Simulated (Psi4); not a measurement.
# Property calculation of CaCl

- system: CaCl (calcium monochloride), multiplicity 2, SMILES [Cl][Ca]
- method: M06-L/def2-SVP, UKS (Psi4 1.11)

The run did not end well. The geometry comes from this level: PBE0-D4/def2-TZVP.

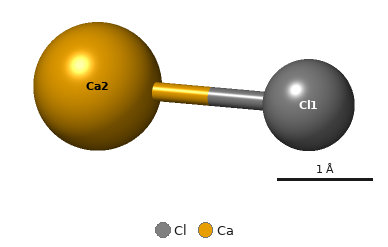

*The structure as given in the input (ball-and-stick view, seen at a tilt; atoms are numbered from 1 in the order of the input). Sticks mark near contacts.*

Bond lengths as drawn: Ca–Cl 2.43 Å.

### Outcome

- outcome: not converged
- hardware: 1 thread of Intel Xeon @ 2.70GHz, 189 GiB of memory available, shared host
- wall time: 7.2 s
- peak memory: 0.23 GiB

### Diagnosis

The run did not converge: “psi4.driver.p4util.exceptions.SCFConvergenceError: Could not converge SCF iterations in 100 iterations.” Its last values are not results.

### Input (job.py)
```python
import psi4

psi4.set_memory(1600000000)
psi4.set_num_threads(1)
psi4.core.set_output_file('output.dat', False)

m = psi4.geometry("""
0 2
Cl     0.000000     0.000000    -0.032760
Ca     0.000000     0.000000     2.397140
symmetry c1
""")

options = {'basis': 'def2-SVP', 'reference': 'uks', 'puream': True, 'scf_type': 'pk', 'dft_radial_points': 35, 'dft_spherical_points': 110, 'maxiter': 100}
psi4.set_options(options)

result, w = psi4.energy('M06-L', molecule=m, return_wfn=True)
psi4.oeprop(w, 'DIPOLE', 'QUADRUPOLE', 'MULLIKEN_CHARGES', 'LOWDIN_CHARGES', title='M06-L')
print(f'M06-L energy: {result:.10f} Eh')
```

Command:
```bash
python job.py
```

### What the program printed
```
=> Loading Basis Set <=

    Name: DEF2-SVP
    Role: ORBITAL
    Keyword: BASIS

         ---------------------------------------------------------
                                   SCF
                              UKS Reference
                        1 Threads,   1525 MiB Core
         ---------------------------------------------------------

  ==> Geometry <==

    Molecular point group: c1
    Full point group: C_inf_v

    Geometry (in Angstrom), charge = 0, multiplicity = 2:

       Center              X                  Y                   Z               Mass
    ------------   -----------------  -----------------  -----------------  -----------------
         CL           0.000000000000     0.000000000000    -1.295919242230    34.968852682000
         CA           0.000000000000     0.000000000000     1.133980757770    39.962590863000

  Running in c1 symmetry.

  Rotational constants: A = ************  B =      0.15309  C =      0.15309 [cm^-1]
  Rotational constants: A = ************  B =   4589.54335  C =   4589.54335 [MHz]
  Nuclear repulsion =   74.044302904563978

  Charge       = 0
  Multiplicity = 2
  Electrons    = 37
  Nalpha       = 19
  Nbeta        = 18

  ==> Algorithm <==

  SCF Algorithm Type is PK.
  DIIS enabled.
  MOM disabled.
  Fractional occupation disabled.
  Guess Type is SAD.
  Energy threshold   = 1.00e-06
  Density threshold  = 1.00e-06
  Integral threshold = 1.00e-12

  ==> Primary Basis <==

  Basis Set: DEF2-SVP
    Blend: DEF2-SVP
    Number of shells: 18
    Number of basis functions: 42
    Number of Cartesian functions: 45
    Spherical Harmonics?: true
    Max angular momentum: 2

  ==> DFT Potential <==

   => LibXC <=

    Version 7.1.2

   => Composite Functional: M06-L <=

    M06-L Meta-GGA XC Functional

    Deriv               =              1
    GGA                 =           TRUE
    Meta                =           TRUE

    Exchange Hybrid     =          FALSE
    MP2 Hybrid          =          FALSE

   => Exchange Functionals <=

    1.0000   XC_MGGA_X_M06_L

   => Correlation Functionals <=

    1.0000   XC_MGGA_C_M06_L

   => LibXC Density Thresholds  <==

    XC_MGGA_C_M06_L:  1.00E-12
    XC_MGGA_X_M06_L:  1.00E-15

   => Molecular Quadrature <=

    Radial Scheme          =       TREUTLER
    Pruning Scheme         =           NONE
    Nuclear Scheme         =       TREUTLER

    Blocking Scheme        =         OCTREE
    BS radius alpha        =              1
    Pruning alpha          =              1
    Radial Points          =             35
    Spherical Points       =            110
    Total Points           =           7490
    Total Blocks           =             94
    Max Points             =            255
    Max Functions          =             41
    Weights Tolerance      =       1.00E-15

  ==> Integral Setup <==

  Using in-core PK algorithm.
   Calculation information:
      Number of atoms:                   2
      Number of AO shells:              18
      Number of primitives:             45
      Number of atomic orbitals:        45
      Number of basis functions:        42

      Integral cutoff                 1.00e-12
      Number of threads:                 1

  Performing in-core PK
  Using 816312 doubles for integral storage.
  We computed 13201 shell quartets total.
  Whereas there are 14706 unique shell quartets.

  ==> DiskJK: Disk-Based J/K Matrices <==

    J tasked:                  Yes
    K tasked:                   No
    wK tasked:                  No
    Memory [MiB]:             1124
    Schwarz Cutoff:          1E-12

  Cached 100.0% of DFT collocation blocks in 0.019 [GiB].

  Minimum eigenvalue in the overlap matrix is 3.1413568817E-02.
  Reciprocal condition number of the overlap matrix is 1.0675479214E-02.
    Using symmetric orthogonalization.

  ==> Pre-Iterations <==

  SCF Guess: Superposition of Atomic Densities via on-the-fly atomic UHF (no occupation information).

   -------------------------
    Irrep   Nso     Nmo
   -------------------------
     A         42      42
   -------------------------
    Total      42      42
   -------------------------

  ==> Iterations <==

                        Total Energy        Delta E     RMS |[F,P]|

   @UKS iter SAD: -1137.22723393034130   -1.13723e+03   0.00000e+00
   @UKS iter   1: -1137.51168170469350   -2.84448e-01   7.19161e-03 ADIIS/DIIS
   @UKS iter   2: -1137.36133467454874    1.50347e-01   1.34934e-02 ADIIS/DIIS
   @UKS iter   3: -1137.56795495687993   -2.06620e-01   1.34404e-03 ADIIS/DIIS
   @UKS iter   4: -1137.57056940623943   -2.61445e-03   4.24246e-04 ADIIS/DIIS
   @UKS iter   5: -1137.57088079131699   -3.11385e-04   1.29906e-04 ADIIS/DIIS
   @UKS iter   6: -1137.57094116558210   -6.03743e-05   7.52734e-05 DIIS
   @UKS iter   7: -1137.57098195072649   -4.07851e-05   8.95799e-05 DIIS
   @UKS iter   8: -1137.57094598454546    3.59662e-05   7.47733e-05 DIIS
   @UKS iter   9: -1137.57092428757664    2.16970e-05   6.73014e-05 DIIS
[... 81 lines of further cycles ...]
   @UKS iter  91: -1137.57100773948264   -2.15949e-05   2.24613e-04 ADIIS/DIIS
   @UKS iter  92: -1137.57101713214934   -9.39267e-06   1.12677e-04 ADIIS/DIIS
   @UKS iter  93: -1137.57101561612444    1.51602e-06   1.00414e-04 ADIIS/DIIS
   @UKS iter  94: -1137.57100899499756    6.62113e-06   1.20834e-04 ADIIS/DIIS
   @UKS iter  95: -1137.57101438895302   -5.39396e-06   1.02041e-04 ADIIS/DIIS
   @UKS iter  96: -1137.57101277685638    1.61210e-06   1.55057e-04 ADIIS/DIIS
   @UKS iter  97: -1137.57101107866492    1.69819e-06   1.16573e-04 ADIIS/DIIS
   @UKS iter  98: -1137.57101139885299   -3.20188e-07   1.12351e-04 ADIIS/DIIS
   @UKS iter  99: -1137.57100896614065    2.43271e-06   1.12687e-04 ADIIS/DIIS
   @UKS iter 100: -1137.57101681917038   -7.85303e-06   7.90438e-05 DIIS

PsiException: Could not converge SCF iterations in 100 iterations.

  Failed to converge.
```

### Standard output
```
psi4.driver.p4util.exceptions.SCFConvergenceError: Could not converge SCF iterations in 100 iterations.
```
